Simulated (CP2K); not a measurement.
**SiH4O (silanol) at BLYP-D3(BJ)/DZVP-MOLOPT-SR-GTH (core potential)**

Aim: the vertical singlet–triplet gap of SiH4O (silanol) at BLYP-D3(BJ)/DZVP-MOLOPT-SR-GTH (core potential), from 2 runs. 

The calculation is run with CP2K 2026.2.

1 further run of the same task is left out (set aside as unsound or not needed). Runs told in other sessions of the task aren't counted.

**1. The molecule**

SiH4O: 6 atoms, total charge 0, spin state singlet. SMILES: `O[SiH3]`. The coordinates come from a PBE0-D4/def2-TZVP relaxation.

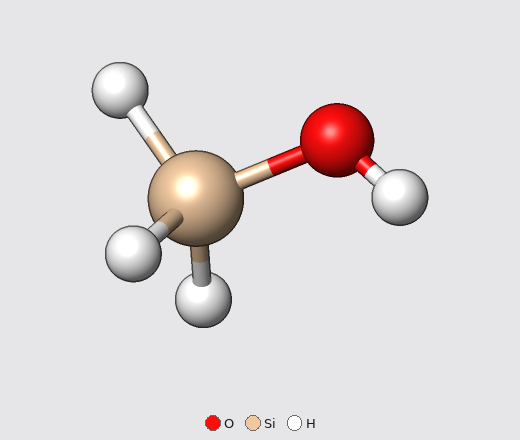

The structure, seen from a chosen angle (oxygen red, silicon light orange, hydrogen white).

**2. A single-point energy at BLYP-D3(BJ)/DZVP-MOLOPT-SR-GTH (core potential)**

The input, molecule.inp:

```
&GLOBAL
  PROJECT_NAME molecule
  RUN_TYPE ENERGY
  PRINT_LEVEL MEDIUM
&END GLOBAL

&FORCE_EVAL
  METHOD Quickstep
  &DFT
    BASIS_SET_FILE_NAME BASIS_MOLOPT
    POTENTIAL_FILE_NAME GTH_POTENTIALS
    ! Quickstep
    &QS
      METHOD GPW
      EPS_DEFAULT 1.0E-10
    &END QS
    ! plane-wave cutoff in Ry
    &MGRID
      CUTOFF 400
      REL_CUTOFF 50
      NGRIDS 4
    &END MGRID
    ! isolated system
    &POISSON
      PERIODIC NONE
      POISSON_SOLVER MULTIPOLE
    &END POISSON
    &SCF
      SCF_GUESS ATOMIC
      EPS_SCF 1.0E-06
      MAX_SCF 80
      ADDED_MOS 3
      &DIAGONALIZATION
        ALGORITHM STANDARD
      &END DIAGONALIZATION
      &MIXING
        METHOD BROYDEN_MIXING
        ALPHA 0.3
        NBUFFER 8
      &END MIXING
    &END SCF
    ! exchange and correlation
    &XC
      &XC_FUNCTIONAL BLYP
      &END XC_FUNCTIONAL
      &VDW_POTENTIAL
        POTENTIAL_TYPE PAIR_POTENTIAL
        &PAIR_POTENTIAL
          TYPE DFTD3(BJ)
          PARAMETER_FILE_NAME dftd3.dat
          REFERENCE_FUNCTIONAL BLYP
          R_CUTOFF 15
        &END PAIR_POTENTIAL
      &END VDW_POTENTIAL
    &END XC
    &PRINT
      &MOMENTS
        PERIODIC F
        REFERENCE COM
        MAX_MOMENT 1
      &END MOMENTS
      &MO ON
        ENERGIES T
        OCCUPATION_NUMBERS T
        NDIGITS 6
        &EACH
          QS_SCF 0
        &END EACH
        ADD_LAST NUMERIC
      &END MO
      &HIRSHFELD OFF
      &END HIRSHFELD
    &END PRINT
  &END DFT
  &SUBSYS
    ! vacuum box
    &CELL
      ABC 9.2 9.8 9.1
      PERIODIC NONE
    &END CELL
    &COORD
      UNIT bohr
      O      1.2031886    -1.9469848     0.7917952
      Si    -0.0674632     0.6547901    -0.3533788
      H      0.1305801    -3.0787418     1.7096352
      H     -2.1321780     0.0863605    -2.1784763
      H      2.0040546     2.0123694    -1.6546442
      H     -1.1381820     2.2722067     1.6850688
    &END COORD
    &TOPOLOGY
      &CENTER_COORDINATES
      &END CENTER_COORDINATES
    &END TOPOLOGY
    &KIND O
      BASIS_SET DZVP-MOLOPT-SR-GTH-q6
      POTENTIAL GTH-BLYP-q6
    &END KIND
    &KIND Si
      BASIS_SET DZVP-MOLOPT-SR-GTH-q4
      POTENTIAL GTH-BLYP-q4
    &END KIND
    &KIND H
      BASIS_SET DZVP-MOLOPT-SR-GTH-q1
      POTENTIAL GTH-BLYP-q1
    &END KIND
  &END SUBSYS
&END FORCE_EVAL
```

Run with:

```
$ OMP_NUM_THREADS=1 cp2k.psmp molecule.inp > molecule.out
```

The program printed:

```text
CP2K| version string:                                       CP2K version 2026.2
[...]
 GLOBAL| Method name                                                        CP2K
[...]
 GLOBAL| Run type                                                         ENERGY
[...]
 DFT| Spin restricted Kohn-Sham (RKS) calculation                            RKS
 DFT| Multiplicity                                                             1
[...]
 DFT| Charge                                                                   0
[...]
 FUNCTIONAL| BECKE88:
 FUNCTIONAL| LYP:
[...]
 QS| Method:                                                                 GPW
[...]
 QS| Density cutoff [a.u.]:                                                200.0
[...]
 QS| Relative density cutoff [a.u.]:                                        25.0
[...]
                             - Atoms:                                          6
[...]
                             - Spherical basis functions:                     46
[...]
 Number of electrons:                                                         14
[...]
     1 NoMix/Diag. 0.30E+00    0.9     1.21028625       -21.7465920045 -2.17E+01
[...]
    17 Broy./Diag. 0.30E+00    1.4     0.00000086       -22.3117010022  1.59E-05
  *** SCF run converged in    17 steps ***
[...]
  Overlap energy of the core charge distribution:               0.00000006208347
  Self energy of the core charge distribution:                -57.61955656016717
  Core Hamiltonian energy:                                     16.25701229774553
  Hartree energy:                                              25.19757636433882
  Exchange-correlation energy:                                 -6.14106074791696
  Dispersion energy:                                           -0.00567241828887
  Total energy:                                               -22.31170100220518
[...]
                     Mulliken Population Analysis
 #  Atom  Element  Kind  Atomic population                           Net charge
       1     O        1          6.390604                             -0.390604
       2     Si       2          3.849556                              0.150444
       3     H        3          0.855121                              0.144879
       4     H        3          0.969578                              0.030422
       5     H        3          0.965497                              0.034503
       6     H        3          0.969644                              0.030356
 # Total charge                             14.000000                 -0.000000
[...]
  Dipole moment [Debye]
    X= -0.1134482E+01 Y= -0.3160781E+00 Z=  0.4732793E+00  Total=      1.2692317
 ENERGY| Total FORCE_EVAL ( QS ) energy [hartree]            -22.311701002205176
[...]
```

Wall time 25 s (1 thread of Intel Xeon 6975P-C (Granite Rapids), shared host); peak memory 1.3 GiB.

**3. The triplet, same level**

The input, molecule.inp:

```
&GLOBAL
    PROJECT molecule
    RUN_TYPE ENERGY
    PRINT_LEVEL MEDIUM
&END GLOBAL
&FORCE_EVAL
    METHOD Quickstep
    &DFT
        BASIS_SET_FILE_NAME BASIS_MOLOPT
        POTENTIAL_FILE_NAME GTH_POTENTIALS
        CHARGE 0
        MULTIPLICITY 3
        UKS T
        &QS
            METHOD GPW
            EPS_DEFAULT 1.0E-10
        &END QS
        &MGRID
            CUTOFF 400
            REL_CUTOFF 50
            NGRIDS 4
        &END MGRID
        &POISSON
            PERIODIC NONE
            POISSON_SOLVER MULTIPOLE
        &END POISSON
        &SCF
            SCF_GUESS ATOMIC
            EPS_SCF 1.0E-06
            MAX_SCF 30
            &OT ON
                MINIMIZER DIIS
                PRECONDITIONER FULL_ALL
            &END OT
            &OUTER_SCF
                EPS_SCF 1.0E-06
                MAX_SCF 5
            &END OUTER_SCF
        &END SCF
        &XC
            &XC_FUNCTIONAL BLYP
            &END XC_FUNCTIONAL
            &VDW_POTENTIAL
                POTENTIAL_TYPE PAIR_POTENTIAL
                &PAIR_POTENTIAL
                    TYPE DFTD3(BJ)
                    PARAMETER_FILE_NAME dftd3.dat
                    REFERENCE_FUNCTIONAL BLYP
                    R_CUTOFF 15
                &END PAIR_POTENTIAL
            &END VDW_POTENTIAL
        &END XC
        &PRINT
            &MOMENTS
                PERIODIC F
                REFERENCE COM
                MAX_MOMENT 1
            &END MOMENTS
            &MO_CUBES
                NLUMO 5
                NHOMO -1
                WRITE_CUBE F
            &END MO_CUBES
            &HIRSHFELD OFF
            &END HIRSHFELD
        &END PRINT
    &END DFT
    &SUBSYS
        &CELL
            ABC [angstrom] 9.2 9.8 9.1
            PERIODIC NONE
        &END CELL
        &COORD
            O      0.636700    -1.030300     0.419000
            Si    -0.035700     0.346500    -0.187000
            H      0.069100    -1.629200     0.904700
            H     -1.128300     0.045700    -1.152800
            H      1.060500     1.064900    -0.875600
            H     -0.602300     1.202400     0.891700
        &END COORD
        &TOPOLOGY
            &CENTER_COORDINATES
            &END CENTER_COORDINATES
        &END TOPOLOGY
        &KIND O
            BASIS_SET DZVP-MOLOPT-SR-GTH-q6
            POTENTIAL GTH-BLYP-q6
        &END KIND
        &KIND Si
            BASIS_SET DZVP-MOLOPT-SR-GTH-q4
            POTENTIAL GTH-BLYP-q4
        &END KIND
        &KIND H
            BASIS_SET DZVP-MOLOPT-SR-GTH-q1
            POTENTIAL GTH-BLYP-q1
        &END KIND
    &END SUBSYS
&END FORCE_EVAL
```

Run with:

```
$ OMP_NUM_THREADS=1 cp2k.psmp -i molecule.inp -o molecule.out
```

The program printed, shortened:

```text
CP2K| version string:                                       CP2K version 2026.2
[...]
 GLOBAL| Method name                                                        CP2K
[...]
 GLOBAL| Run type                                                         ENERGY
[...]
 DFT| Spin unrestricted (spin-polarized) Kohn-Sham calculation               UKS
 DFT| Multiplicity                                                             3
[...]
 DFT| Charge                                                                   0
[...]
 FUNCTIONAL| BECKE88:
 FUNCTIONAL| LYP:
[...]
 QS| Method:                                                                 GPW
[...]
 QS| Density cutoff [a.u.]:                                                200.0
[...]
 QS| Relative density cutoff [a.u.]:                                        25.0
[...]
                             - Atoms:                                          6
[...]
                             - Spherical basis functions:                     46
[...]
 Number of electrons:                                                          8
[...]
     1 OT DIIS     0.15E+00    1.8     0.12479691       -20.4502476789 -2.05E+01
[...]
     5 OT DIIS     0.15E+00    1.9     0.00000070       -22.0650548744 -1.97E-10
  *** SCF run converged in     5 steps ***
[...]
  Overlap energy of the core charge distribution:               0.00000006208346
  Self energy of the core charge distribution:                -57.61955656016717
  Core Hamiltonian energy:                                     16.25943219538733
  Hartree energy:                                              25.34108208021006
  Exchange-correlation energy:                                 -6.04034023359834
  Dispersion energy:                                           -0.00567241827990
  Total energy:                                               -22.06505487436456
[...]
                     Mulliken Population Analysis
 #  Atom  Element  Kind  Atomic population (alpha,beta) Net charge  Spin moment
       1     O        1         3.261489     2.832672    -0.094161     0.428818
       2     Si       2         2.648851     1.608114    -0.256965     1.040738
       3     H        3         0.433877     0.402071     0.164052     0.031806
[...]
  Dipole moment [Debye]
    X= -0.6183068E+00 Y= -0.1709372E+01 Z=  0.1124401E+01  Total=      2.1374128
[...]
 HOMO - LUMO gap [eV] :    0.317462
 ENERGY| Total FORCE_EVAL ( QS ) energy [hartree]            -22.065054874364556
[...]
```

Wall time 74 s (1 thread of Intel Xeon 6975P-C (Granite Rapids), shared host); peak memory 1 GiB.

**4. Outcome**

Level: BLYP-D3(BJ)/DZVP-MOLOPT-SR-GTH (core potential).

| quantity | value |
| --- | --- |
| singlet: total energy | -22.31170 Eh |
| singlet: dipole moment | 1.27 D |
| singlet: HOMO energy | -7.11 eV |
| singlet: LUMO energy | -0.25 eV |
| singlet: HOMO–LUMO gap | 6.86 eV |
| singlet: dispersion energy | -14.89 kJ/mol |
| triplet: total energy | -22.06505 Eh |
| triplet: dipole moment | 2.14 D |
| triplet: HOMO energy (highest over α and β) | -1.06 eV |
| triplet: dispersion energy | -14.89 kJ/mol |
| triplet: ⟨S²⟩ | 2.005 |
| vertical energy of the triplet above the singlet | 6.712 eV |

**Reading.** At this shape the triplet lies 6.71 eV (155 kcal/mol) above the singlet.
